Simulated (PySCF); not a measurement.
## Run report: C$_{6}$H$_{7}$O, EPR calculation

System: C$_{6}$H$_{7}$O, multiplicity 2, SMILES [C]#CC(=O)CCC.
Method: UKS B3LYP, pcH-1 on C H O, non-relativistic, mean-field spin-orbit, GIAO (PySCF 2.14.0).

It belongs to a series of runs on one base structure; here: H removed from sp C.

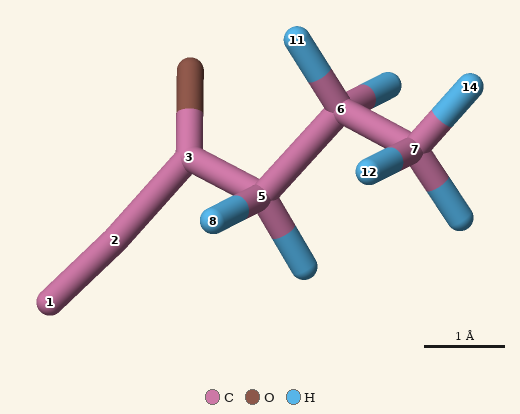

Figure 1. The input geometry (stick view, seen at a tilt; atoms are numbered from 1 in the order of the input).

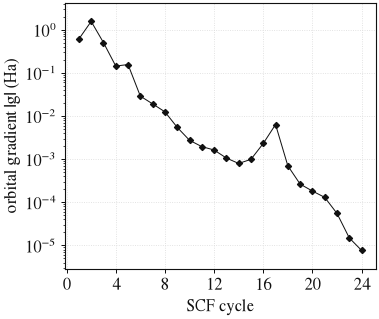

Figure 2. Convergence of the self-consistent field: orbital gradient |g| against the SCF cycle. All cycles printed in the log are drawn one after another.

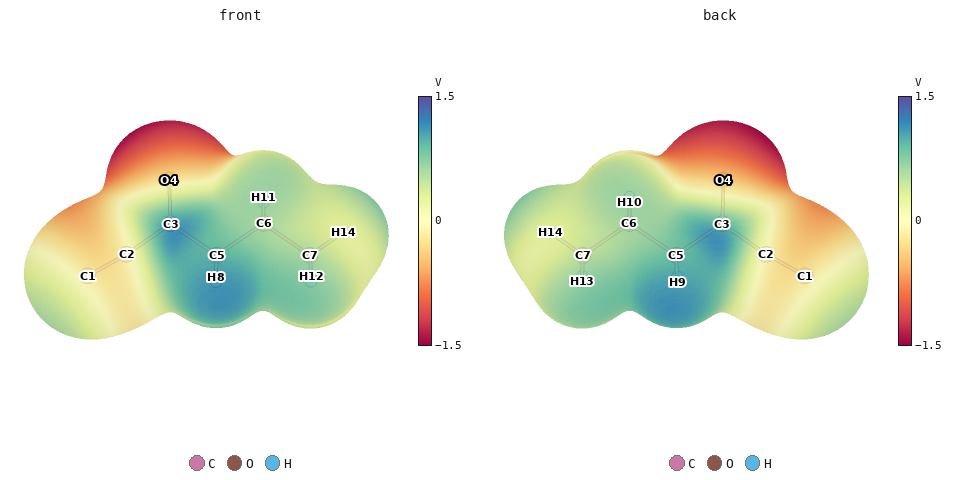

Figure 3. The molecular electrostatic potential painted on the density surface at 0.002 e/bohr³, seen face on and from behind; red is negative and blue positive. A positive charge is drawn to the negative regions and a negative charge to the positive ones.

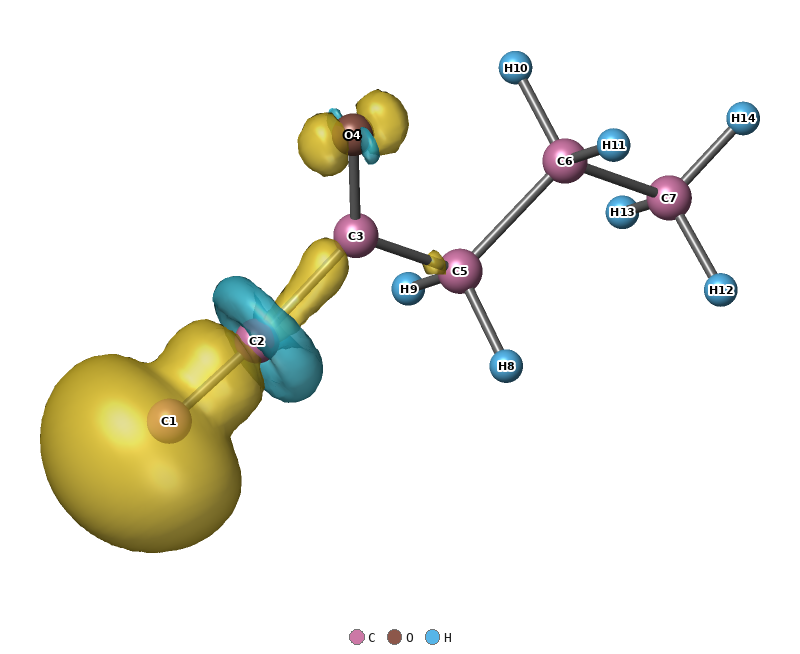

Figure 4. Isosurfaces of the spin density at +0.04 (yellow) and −0.04 e/Å³ (cyan), seen at a tilt. The unpaired spin (1 electron) lies mostly on C1 (about 0.9), in electrons by Hirshfeld's partition.

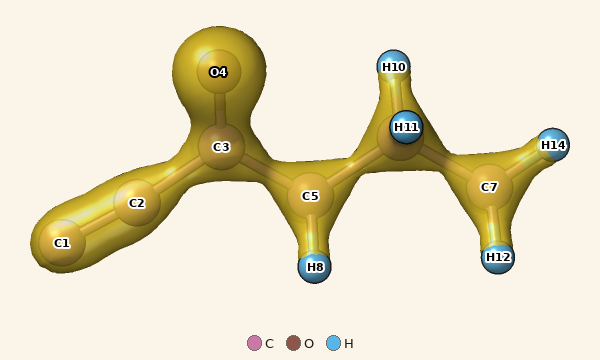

Figure 5. Isosurface of the electron density at 1.5 e/Å³ (yellow), seen at a tilt. At this value the surface is in one piece. On the grid the lowest density along these lines, outside the cores, is 2.9 e/Å³ (C–O, 1.20 Å), 2.7 e/Å³ (C–C, 1.20 Å) and 1.9 e/Å³ (C–H, 1.09 Å).

The input that produced these results follows, with the program's output.

**Input**
```
{"job": {"kind": "epr", "basis": "pcH-1"}, "charge": 0, "multiplicity": 2}
C      3.940742     0.219837    -0.805878
C      2.872677    -0.091406    -0.349039
C      1.663702    -0.568379     0.286245
O      1.652807    -1.435651     1.111227
C      0.455027     0.174717    -0.236806
C     -0.830793    -0.317558     0.422360
C     -2.041086     0.435946    -0.111584
H      0.607113     1.241636    -0.051884
H      0.416820     0.039085    -1.321134
H     -0.944460    -1.386379     0.232601
H     -0.754625    -0.181673     1.502652
H     -1.950551     1.501500     0.087853
H     -2.140446     0.293947    -1.185516
H     -2.947605     0.073905     0.366869
```

The first line tells a small driver script what to run in PySCF; the rest is the geometry in Å.

Launched with:
```bash
OMP_NUM_THREADS=1 python <driver script> task.json out
```

**Output**
```
UKS, coarse grid
  cycle   1  E = -307.75286208  |g| = 6.10e-01
  cycle   2  E = -306.75095703  |g| = 1.56e+00
  cycle   3  E = -307.75111459  |g| = 5.04e-01
  cycle   4  E = -307.89456350  |g| = 1.44e-01
  cycle   5  E = -307.89233445  |g| = 1.56e-01
  cycle   6  E = -307.90540301  |g| = 2.89e-02
  cycle   7  E = -307.90587307  |g| = 1.91e-02
  cycle   8  E = -307.90618326  |g| = 1.25e-02
  cycle   9  E = -307.90637534  |g| = 5.46e-03
  cycle  10  E = -307.90646688  |g| = 2.74e-03
  cycle  11  E = -307.90651518  |g| = 1.95e-03
  cycle  12  E = -307.90656460  |g| = 1.63e-03
  cycle  13  E = -307.90659147  |g| = 1.06e-03
  cycle  14  E = -307.90660811  |g| = 7.94e-04
  cycle  15  E = -307.90661317  |g| = 9.90e-04
UKS, final grid
  cycle   1  E = -307.90658084  |g| = 2.31e-03
  cycle   2  E = -307.90656408  |g| = 6.35e-03
  cycle   3  E = -307.90658406  |g| = 7.00e-04
  cycle   4  E = -307.90658436  |g| = 2.64e-04
  cycle   5  E = -307.90658581  |g| = 1.82e-04
  cycle   6  E = -307.90658627  |g| = 1.30e-04
  cycle   7  E = -307.90658644  |g| = 5.51e-05
  cycle   8  E = -307.90658648  |g| = 1.49e-05
  cycle   9  E = -307.90658648  |g| = 7.65e-06
E = -307.90658648 Eh   <S^2> = 0.7701 (exact 0.7500)
g shifts (ppm)      1          2          3
  rmc          -178       -178       -178
  gc             18         19         -2
  oz_so        -272        311       1914
  total        -431        153       1735
hyperfine (MHz)  atom isotope    a_iso     a_fc   dipolar eigenvalues
    0   13C     889.29     889.29    -54.52    -51.74    106.26
    1   13C      79.78      79.78    -29.06    -28.09     57.15
    2   13C      -0.46      -0.46     -3.72     -3.06      6.78
    3   17O      -0.21      -0.21    -20.91      5.78     15.13
    4   13C       7.90       7.90     -2.99     -2.41      5.40
    5   13C      -1.44      -1.44     -0.54     -0.44      0.98
    6   13C       0.83       0.83     -0.26     -0.25      0.51
    7    1H      -3.03      -3.03     -1.75      0.02      1.73
    8    1H      -3.03      -3.03     -1.75      0.02      1.73
    9    1H      -0.43      -0.43     -0.66     -0.41      1.07
   10    1H      -0.43      -0.43     -0.66     -0.41      1.07
   11    1H       0.13       0.13     -0.43     -0.22      0.65
   12    1H       0.13       0.13     -0.43     -0.22      0.65
   13    1H       2.76       2.76     -0.31     -0.20      0.51
```

**Key numbers**

| quantity | value |
| --- | --- |
| outcome | converged |
| total energy | −307.906586 hartree |
| ⟨S²⟩ | 0.770 |
| isotropic g | 2.0028 |
| hardware | 1 CPU thread, shared host |
| wall time | 64 s |
| peak memory | 0.95 GiB |

Hardware used: one thread of Arm Neoverse V1. The machine was shared with other jobs.
